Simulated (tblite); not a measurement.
**GaPH3Cl3 (SMILES [PH3+][Ga-]([Cl])([Cl])[Cl]) at GFN1-xTB**

We compute a structure relaxation of GaPH3Cl3. 

The calculation is run with tblite 0.8.0.

13 further runs of the same task are left out: 13 set aside as unsound or not needed.

## 1. The structure to begin with

GaPH3Cl3 has 8 atoms, charge 0, and is taken as a singlet. SMILES: `[PH3+][Ga-]([Cl])([Cl])[Cl]`. Geometry: relaxed at PBE0-D4/def2-TZVP. The run starts from this shape.

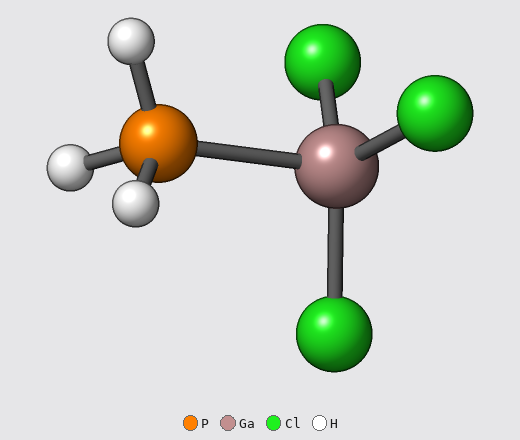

The structure, seen from a chosen angle (phosphorus orange, gallium pink, chlorine green, hydrogen white).

## 2. A structure relaxation at GFN1-xTB

The input, molecule.xyz:

```xyz
8

P     -1.022900    -0.126700     0.469800
Ga     1.222800     0.133700    -0.565700
Cl     2.062900    -1.803600    -0.144000
Cl     0.659500     0.530100    -2.605600
Cl     1.978300     1.794200     0.577800
H     -1.882300     0.986400     0.432900
H     -1.065100    -0.446800     1.839000
H     -1.861100    -1.124400    -0.060100
```

The input, xtb_job.py:

```python
"""GFN1-xTB geometry optimisation"""
import json
import numpy as np
from tblite.interface import Calculator
from tblite.interface import symbols_to_numbers
from scipy.optimize import minimize

symbols = list(map(str, np.loadtxt("molecule.xyz", skiprows=2, usecols=0, dtype=str, ndmin=1)))
numbers = np.array(symbols_to_numbers(symbols))
positions = np.loadtxt("molecule.xyz", skiprows=2, usecols=(1, 2, 3), ndmin=2) / 0.52917721

tb = Calculator("GFN1-xTB", numbers, positions, charge=0, uhf=0)
tb.set("verbosity", 0)
tb.set("accuracy", 0.01)
last, frames, energies, grads = [None], [], [], []

def fun(x):
    tb.update(x.reshape(-1, 3))
    last[0] = tb.singlepoint(last[0])
    return float(last[0].get('energy')), last[0].get('gradient').ravel()

def show(x):
    e, g = fun(x)
    frames.append(x.reshape(-1, 3).tolist())
    energies.append(e)
    grads.append(g.reshape(-1, 3).tolist())
    print(f"{len(energies) - 1:4d} {e:16.9f} {np.abs(g).max():12.3e} {np.linalg.norm(g):12.3e}")

print("step      energy/Eh       max grad     grad norm")
show(positions.ravel())
opt = minimize(fun, positions.ravel(), jac=True, method="BFGS", callback=show, options={"gtol": 3e-05, "maxiter": 500})
print("converged:", opt.success, "-", opt.message)
fun(opt.x)
wfn = last[0]
final = opt.x.reshape(-1, 3)
print("final geometry (angstrom)")
for s, p in zip(symbols, final * 0.529177210903):
    print(f"{s:<2} {p[0]:12.6f} {p[1]:12.6f} {p[2]:12.6f}")
print(f"Total energy: {wfn.get('energy') * 627.5095:.8f} kcal/mol")
eps = np.atleast_2d(wfn.get("orbital-energies")) * 27.211386
occ = np.atleast_2d(wfn.get("orbital-occupations"))
filled = occ.sum(axis=0) if eps.shape[0] == 1 else occ[0]
homo = np.nonzero(filled > 0.5)[0].max()
print(f"HOMO {eps[0, homo]:.4f} eV")
if homo + 1 < eps.shape[1]:
    print(f"LUMO {eps[0, homo + 1]:.4f} eV, gap {eps[0, homo + 1] - eps[0, homo]:.4f} eV")
mu = wfn.get("dipole") * 2.541746
print(f"|mu|: {np.linalg.norm(mu):.4f} D, components " + " ".join(f"{c:.4f}" for c in mu))
q = wfn.get("charges")
print("Charges:", " ".join(f"{s}{i + 1}={c:+.4f}" for i, (s, c) in enumerate(zip(symbols, q))))
out = {k: np.asarray(wfn.get(k)).tolist() for k in ("energy", "gradient", "charges", "dipole", "orbital-energies", "orbital-occupations")}
out.update(symbols=symbols, positions=(positions * 0.529177210903).tolist(), final=final.tolist(), frames=frames, step_energies=energies, grads=grads, success=bool(opt.success))
json.dump(out, open("results.json", "w"))
```

On the command line:

```sh
python xtb_job.py
```

Log:

```text
step      energy/Eh       max grad     grad norm
   0    -18.543754152    1.457e-02    2.781e-02
   1    -18.544482055    1.273e-02    2.459e-02
   2    -18.545751393    8.893e-03    1.817e-02
   3    -18.547211002    6.550e-03    1.020e-02
   4    -18.547334200    3.965e-03    7.946e-03
   5    -18.547430261    1.994e-03    4.800e-03
   6    -18.547466588    2.722e-03    4.888e-03
   7    -18.547524940    4.450e-03    6.019e-03
   8    -18.547615373    5.621e-03    7.337e-03
   9    -18.547725135    5.204e-03    7.119e-03
  10    -18.547799149    2.976e-03    4.711e-03
  11    -18.547831001    1.476e-03    2.980e-03
  12    -18.547844817    1.647e-03    3.019e-03
  13    -18.547866665    1.745e-03    3.634e-03
  14    -18.547899916    2.115e-03    4.227e-03
  15    -18.547936078    1.755e-03    3.830e-03
  16    -18.547958218    1.213e-03    2.666e-03
  17    -18.547968679    8.853e-04    1.904e-03
  18    -18.547974181    6.409e-04    1.474e-03
  19    -18.547977615    5.195e-04    8.948e-04
  20    -18.547978775    1.857e-04    3.175e-04
  21    -18.547978933    2.714e-05    7.596e-05
converged: True - Optimization terminated successfully.
final geometry (angstrom)
P     -1.019440    -0.126651     0.467900
Ga     1.229505     0.134807    -0.568453
Cl     2.120317    -1.771297    -0.182205
Cl     0.735129     0.534175    -2.610920
Cl     2.038517     1.780672     0.532551
H     -1.932815     0.903047     0.481053
H     -1.166797    -0.436636     1.800896
H     -1.912316    -1.075218     0.023279
Total energy: -11639.03298645 kcal/mol
HOMO -12.4978 eV
LUMO -6.6249 eV, gap 5.8729 eV
|mu|: 7.0855 D, components -6.3996 -0.7424 2.9493
Charges: P1=+0.0224 Ga2=+0.3745 Cl3=-0.2165 Cl4=-0.2165 Cl5=-0.2165 H6=+0.0842 H7=+0.0842 H8=+0.0842
```

It took 4.2 s on 1 thread of Intel Xeon at 2.50GHz (Skylake/Cascade Lake), shared host; peak memory 0.084 GiB.

Steps, from the record of the run:

```
step  energy from the first frame kept (eV)  largest force (eV/Å)
   0                                 0.0000                0.7891
   1                                -0.0198                0.6896
   2                                -0.0543                0.4878
   3                                -0.0941                0.3734
   4                                -0.0974                0.2261
   5                                -0.1000                0.1136
   6                                -0.1010                0.1549
   7                                -0.1026                0.2535
   8                                -0.1051                0.3202
   9                                -0.1081                0.2965
  10                                -0.1101                0.1696
  11                                -0.1109                0.0844
  12                                -0.1113                0.0938
  13                                -0.1119                0.0991
  14                                -0.1128                0.1205
  15                                -0.1138                0.0999
  16                                -0.1144                0.0680
  17                                -0.1147                0.0490
  18                                -0.1148                0.0365
  19                                -0.1149                0.0296
  20                                -0.1150                0.0106
  21                                -0.1150                0.0017
```

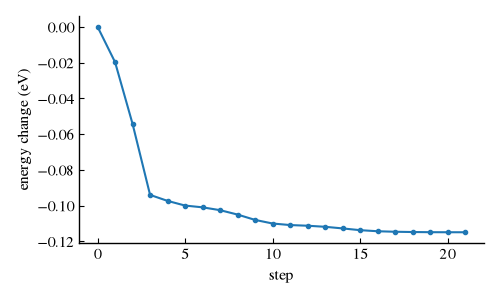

Energy along the run.

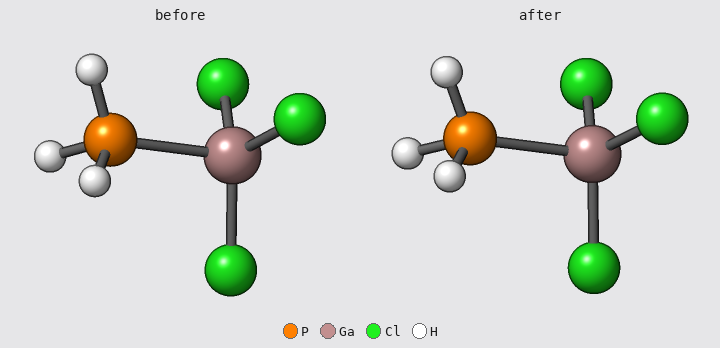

Before and after, at one scale.

After the run. Bond lengths: P1–Ga2 2.490 Å, Ga2–Cl3 2.139 Å, Ga2–Cl4 2.139 Å, Ga2–Cl5 2.139 Å, P1–H6 1.376 Å, P1–H7 1.376 Å, P1–H8 1.376 Å. Some angles: P1–Ga2–Cl3 102.0°, P1–Ga2–Cl4 102.0°, P1–Ga2–Cl5 102.0°, Cl3–Ga2–Cl4 115.8°, Cl3–Ga2–Cl5 115.8°, Cl4–Ga2–Cl5 115.8°, Ga2–P1–H6 121.7°, Ga2–P1–H7 121.6°, Ga2–P1–H8 121.6°, H6–P1–H7 95.1°.

## 3. Outcome

At GFN1-xTB:

| quantity | value |
| --- | --- |
| total energy at the end | -18.54798 Eh |
| dipole moment | 7.09 D |
| HOMO energy | -12.50 eV |
| LUMO energy | -6.62 eV |
| HOMO–LUMO gap | 5.87 eV |

What this shows: At the final geometry: Bond lengths: P1–Ga2 2.490 Å, Ga2–Cl3 2.139 Å, Ga2–Cl4 2.139 Å, Ga2–Cl5 2.139 Å, P1–H6 1.376 Å, P1–H7 1.376 Å, P1–H8 1.376 Å. Some angles: P1–Ga2–Cl3 102.0°, P1–Ga2–Cl4 102.0°, P1–Ga2–Cl5 102.0°, Cl3–Ga2–Cl4 115.8°, Cl3–Ga2–Cl5 115.8°, Cl4–Ga2–Cl5 115.8°, Ga2–P1–H6 121.7°, Ga2–P1–H7 121.6°, Ga2–P1–H8 121.6°, H6–P1–H7 95.1°. The optimisation took 21 steps and changed the energy by -0.115 eV.
